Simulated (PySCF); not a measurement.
# C4H13AlB2 (SMILES CC(C)BB[CH2][AlH2]): what the fields show

```yaml
atoms:
  - { symbol: C, position_ang: [-2.2432, -0.5554, 1.3061] }
  - { symbol: C, position_ang: [-1.5071, 0.0912, 0.1214] }
  - { symbol: C, position_ang: [-2.1817, -0.3348, -1.1877] }
  - { symbol: B, position_ang: [0.0263, -0.3568, 0.1918] }
  - { symbol: B, position_ang: [1.2581, 0.6106, 0.6625] }
  - { symbol: C, position_ang: [2.2080, 1.3014, -0.3523] }
  - { symbol: Al, position_ang: [3.6390, -0.0896, -0.4839] }
  - { symbol: H, position_ang: [-1.7987, -0.2475, 2.2501] }
  - { symbol: H, position_ang: [-2.1916, -1.6402, 1.2414] }
  - { symbol: H, position_ang: [-3.2921, -0.2617, 1.3065] }
  - { symbol: H, position_ang: [-1.6325, 1.1756, 0.2180] }
  - { symbol: H, position_ang: [-3.2290, -0.0339, -1.1976] }
  - { symbol: H, position_ang: [-2.1340, -1.4147, -1.3085] }
  - { symbol: H, position_ang: [-1.6861, 0.1256, -2.0399] }
  - { symbol: H, position_ang: [0.2161, -1.4836, -0.1033] }
  - { symbol: H, position_ang: [1.5255, 0.7713, 1.8050] }
  - { symbol: H, position_ang: [2.7016, 2.2150, 0.0069] }
  - { symbol: H, position_ang: [1.7966, 1.4872, -1.3522] }
  - { symbol: H, position_ang: [4.9882, 0.0114, 0.2776] }
  - { symbol: H, position_ang: [3.5315, -1.3604, -1.3650] }
```

Geometry: GFN2-xTB.

All numbers below come from wB97X-D/def2-SVPD, SCF density, gas phase in PySCF 2.14.0.

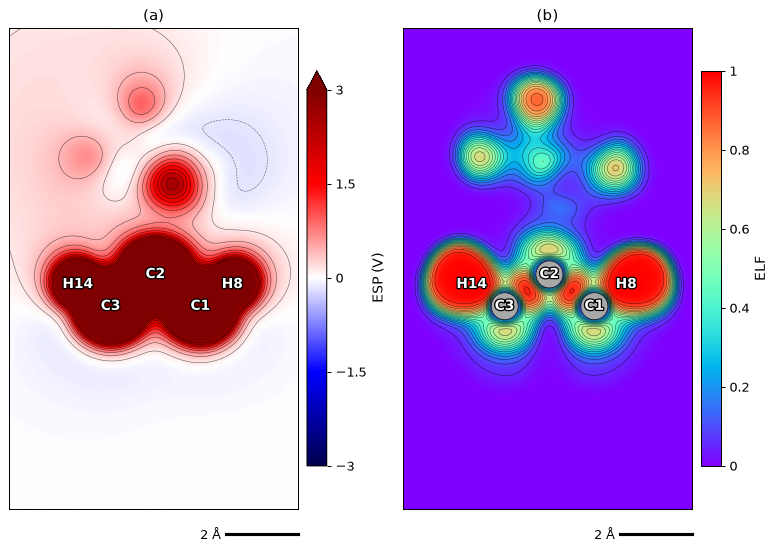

Figure 1. (a) molecular electrostatic potential; (b) electron localisation function on the plane of atoms C2, C3 and H14. Grey discs cover the atomic cores in the ELF map.

**What do the fields say about this system?**

The section cuts through C and H sites. C–C (1.53 Å): the ELF peaks at about 0.95 between the atoms; a covalent bond. C–H (1.09 Å): the ELF climbs to about 1 towards the hydrogen, as it does in any bond to H (an ordinary covalent bond to hydrogen). The potential has no marked negative region in this plane.

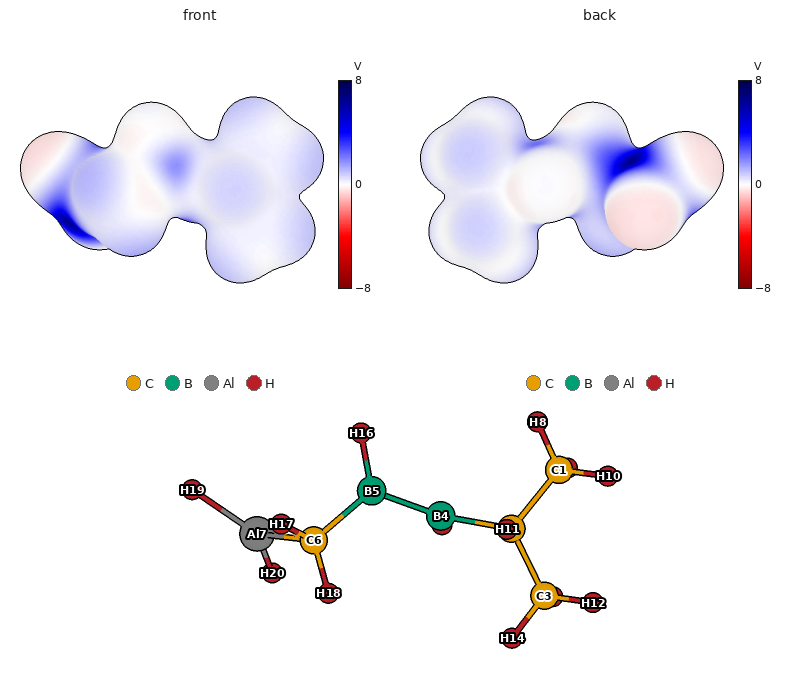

Figure 2. The molecular electrostatic potential painted on the density surface at 0.004 e/bohr³, seen from the front and from behind; the colour scale runs from red (negative) to blue (positive). The bare structure is drawn below in the same view.

**Which sites attract a positive test charge, and which a negative one?**

A positive charge is drawn to the negative regions and a negative charge to the positive ones. The most negative region (about −0.5 V, or −12 kcal/mol for a unit charge) lies over H19 and H20, the most positive (about +5.7 V, or +131 kcal/mol for a unit charge) over Al7.

**What dipole moment does the calculation give?**

Its dipole moment is 1.05 D.

Cost: the TDDFT wB97X-D/def2-SVPD run behind this (20 atoms in its input) took 2 min of wall time on one thread of Arm Neoverse N1, with a peak memory of 1.1 GiB. The host was shared with other jobs, which can slow a run.
